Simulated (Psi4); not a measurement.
**UMP2/aug-pcseg-0 (density fitting, density fitting for correlation) run of [CuCl2]− (SMILES [Cl][Cu-][Cl])**

Aim: the vertical ionisation energy of [CuCl2]− at UMP2/aug-pcseg-0 (density fitting, density fitting for correlation), from 2 runs. 

The calculation is run with Psi4 1.11.

## (1) Starting point

The species is [CuCl2]− (3 atoms), meant as a singlet with charge -1. SMILES: `[Cl][Cu-][Cl]`. The shape comes from GFN2-xTB, which is rough for such elements, and wasn't checked as a minimum.

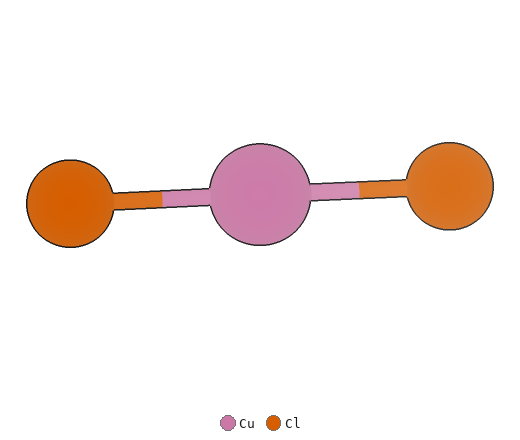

Viewed from a chosen angle; copper pink, chlorine orange.

## (2) A single-point energy at UMP2/aug-pcseg-0 (density fitting, density fitting for correlation)

File job.dat:

```
memory 1.6 GB

molecule geom {
  -1 1
  Cu     0.002530     0.001450     0.000550
  Cl    -0.016800    -0.020410     2.083530
  Cl     0.014270     0.018960    -2.084090
}

set {
  basis       aug-pcseg-0
  reference   uhf
  freeze_core true
  mp2_type    df
}

energy_value = energy("mp2")
```

Command:

```sh
psi4 -i job.dat -o job.out -n 1
```

job.out:

```text
[...]
  Running in cs symmetry.
[...]
  Nuclear repulsion =  287.065732134650261
[...]
  Multiplicity = 1
[...]
  Nalpha       = 32
  Nbeta        = 32
[...]
    Number of basis functions: 67
[...]
   @DF-UHF iter   1: -2550.86003384151854   -7.41432e-01   5.85797e-02 DIIS/ADIIS
[...]
   @DF-UHF iter  13: -2553.46342226411980   -3.63798e-12   4.94097e-09 DIIS
[...]
   @S^2 Observed:                3.552713679E-14
[...]
    Orbital Energies [Eh]
    ---------------------
    Alpha Occupied:
       1Ap  -328.784432     2Ap  -104.543237     3Ap  -104.543149
       4Ap   -40.403804     1App  -35.693551     5Ap   -35.693551
       6Ap   -35.690771     7Ap   -10.194238     8Ap   -10.194143
       9Ap    -7.814565    10Ap    -7.814464     2App   -7.812771
      11Ap    -7.812771     3App   -7.812679    12Ap    -7.812679
      13Ap    -4.812475    14Ap    -2.976070    15Ap    -2.953757
       4App   -2.953757    16Ap    -0.846525    17Ap    -0.834859
      18Ap    -0.382733    19Ap    -0.382491     5App   -0.382491
      20Ap    -0.352349     6App   -0.352349    21Ap    -0.269936
      22Ap    -0.260073     7App   -0.260072    23Ap    -0.241789
       8App   -0.231878    24Ap    -0.231878
[...]
  @DF-UHF Final Energy: -2553.46342226411980
   => Energetics <=
    Nuclear Repulsion Energy =            287.0657321346502613
    One-Electron Energy =               -4138.3657391185097367
    Two-Electron Energy =                1297.8365847197394487
    Total Energy =                      -2553.4634222641197994
  UHF NO Occupations:
  HONO-2 :   22 Ap 2.0000000
  HONO-1 :   23 Ap 2.0000000
[...]
 Multipole Moments:
 ------------------------------------------------------------------------------------
     Multipole            Electronic (a.u.)      Nuclear  (a.u.)        Total (a.u.)
 ------------------------------------------------------------------------------------
 L = 1.  Multiply by 2.5417464519 to convert [e a0] to [Debye]
 Dipole X            :         -0.0141664            0.0069311           -0.0072353
 Dipole Y            :          0.0034985           -0.0013152            0.0021832
 Dipole Z            :          0.0000000            0.0000000            0.0000000
 Magnitude           :                                                    0.0075575
[...]
```

It took 2.9 s on 1 thread of Intel Xeon Platinum 8488C (Sapphire Rapids), shared host; peak memory 0.22 GiB.

## (3) Doublet neutral CuCl2

File cl2cu.xyz:

```xyz
3
Cl2Cu
Cu     0.002530     0.001450     0.000550
Cl    -0.016800    -0.020410     2.083530
Cl     0.014270     0.018960    -2.084090
```

File job.py:

```python
import psi4

psi4.set_memory('1600 MB')
psi4.set_num_threads(1)
psi4.set_output_file('run.log', False)

with open('cl2cu.xyz') as f:
    atoms = ''.join(f.readlines()[2:])
geom = psi4.geometry('0 2\n' + atoms + '')

psi4.set_options({
    'reference': 'uhf',
    'freeze_core': True,
    'mp2_type': 'df',
})

energy_value, wavefunction = psi4.energy('mp2/aug-pcseg-0', molecule=geom, return_wfn=True)
print('E =', round(energy_value, 9))
```

Command:

```sh
python job.py
```

run.log:

```text
[...]
  Running in cs symmetry.
[...]
  Nuclear repulsion =  287.065732134650261
[...]
  Multiplicity = 2
[...]
  Nalpha       = 32
  Nbeta        = 31
[...]
    Number of basis functions: 67
[...]
   @DF-UHF iter   1: -2550.62847157380156   -5.09870e-01   5.87387e-02 ADIIS/DIIS
[...]
   @DF-UHF iter  18: -2553.35258355184124   -2.72848e-12   2.24341e-09 DIIS
[...]
   @S^2 Observed:                7.527186235E-01
[...]
    Orbital Energies [Eh]
    ---------------------
    Alpha Occupied:
       1Ap  -329.300775     2Ap  -104.773888     3Ap  -104.773738
       4Ap   -40.955158     5Ap   -36.256713     6Ap   -36.253060
       1App  -36.211823     7Ap   -10.426402     8Ap   -10.426225
       9Ap    -8.046244    10Ap    -8.046064    11Ap    -8.044837
      12Ap    -8.044661     2App   -8.043778     3App   -8.043606
      13Ap    -5.370470    14Ap    -3.558551    15Ap    -3.543607
       4App   -3.454738    16Ap    -1.101144    17Ap    -1.073999
      18Ap    -0.967611    19Ap    -0.900330     5App   -0.880603
       6App   -0.873941    20Ap    -0.857282    21Ap    -0.535778
      22Ap    -0.505748    23Ap    -0.487973     7App   -0.484829
      24Ap    -0.474547     8App   -0.470279
[...]
  @DF-UHF Final Energy: -2553.35258355184124
   => Energetics <=
    Nuclear Repulsion Energy =            287.0657321346502613
    One-Electron Energy =               -4116.2818610616404840
    Two-Electron Energy =                1275.8635453751489877
    Total Energy =                      -2553.3525835518412350
  UHF NO Occupations:
  HONO-2 :   22 Ap 1.9998027
  HONO-1 :   23 Ap 1.9993046
[...]
 Multipole Moments:
 ------------------------------------------------------------------------------------
     Multipole            Electronic (a.u.)      Nuclear  (a.u.)        Total (a.u.)
 ------------------------------------------------------------------------------------
 L = 1.  Multiply by 2.5417464519 to convert [e a0] to [Debye]
 Dipole X            :         -0.0156426            0.0069311           -0.0087115
 Dipole Y            :          0.0041592           -0.0013152            0.0028440
 Dipole Z            :          0.0000000            0.0000000            0.0000000
 Magnitude           :                                                    0.0091640
[...]
```

Standard output:

```text
E = -2553.651405674
```

Wall time 3.3 s (1 thread of Intel Xeon Platinum 8488C (Sapphire Rapids), shared host); peak memory 0.22 GiB.

## (4) What came out

Level: UMP2/aug-pcseg-0 (density fitting, density fitting for correlation), 19 core orbitals frozen.

| quantity | value |
| --- | --- |
| singlet [CuCl2]−: total energy | -2553.86524 Eh |
| singlet [CuCl2]−: HOMO energy (Hartree–Fock orbitals) | -6.31 eV |
| singlet [CuCl2]−: LUMO energy (Hartree–Fock orbitals) | 3.86 eV |
| singlet [CuCl2]−: HOMO–LUMO gap (to an unbound level, set by the basis) | 10.17 eV |
| singlet [CuCl2]−: correlation energy (19 core orbitals frozen) | -401.8 mEh |
| doublet neutral CuCl2: total energy | -2553.65141 Eh |
| doublet neutral CuCl2: HOMO energy (Hartree–Fock orbitals) (highest over α and β) | -12.73 eV |
| doublet neutral CuCl2: LUMO energy (Hartree–Fock orbitals) (lowest over α and β) | 0.25 eV |
| doublet neutral CuCl2: correlation energy (19 core orbitals frozen) | -298.8 mEh |
| doublet neutral CuCl2: ⟨S²⟩ of the reference determinant | 0.753 |
| vertical ionisation energy (to the doublet neutral) | 5.819 eV |

What this shows: The vertical ionisation energy comes to 5.82 eV (561 kJ/mol).
